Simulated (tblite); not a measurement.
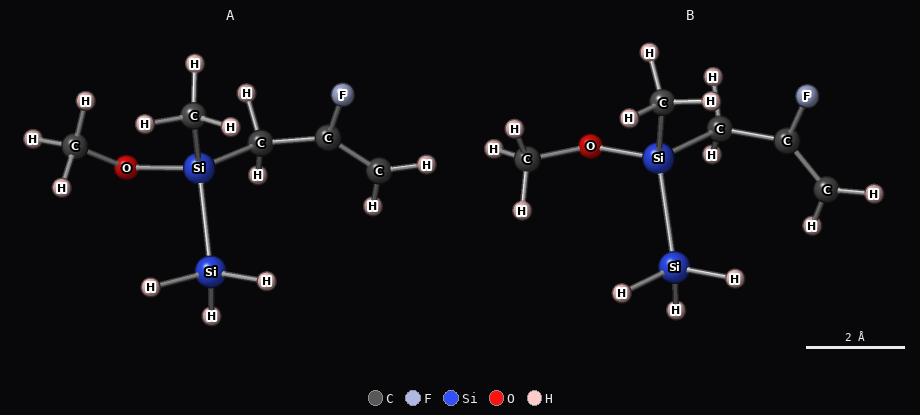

Two geometries of C5H13FOSi2, drawn at one scale. One is the start of a relaxation, the other its converged end. A ball-and-stick model, seen at a tilt.

All numbers below come from GFN2-xTB geometry optimisation, gas phase in tblite. 

Q: Which geometry has the lower energy?

A: Structure B is the relaxed one. The energy falls by 18.9 kcal/mol in 135 geometry steps. The atom that moves furthest after the best rigid fit is an H atom (0.87 Å). By element the largest moves are H 0.87 Å, C 0.49 Å, O 0.47 Å, Si 0.22 Å, F 0.15 Å. Among the contacts that change: O–Si 1.738 → 1.639 Å, C–Si 1.835 → 1.922 Å, Si–Si 2.239 → 2.320 Å, C–Si 1.854 → 1.912 Å. Bond angles that change, for instance: Si–O–C 111.6° → 127.1°, Si–Si–O 104.9° → 112.5°, C–C–Si 116.9° → 109.8°. Among other motions, groups turn about O–Si by about 40°, C–Si by about 25°.

The GFN2-xTB geometry optimisation behind this (22 atoms in its input) took 5 s (wall time) on one thread of AMD EPYC, with a peak memory of 0.18 GiB. The host was shared, so the time is rough.
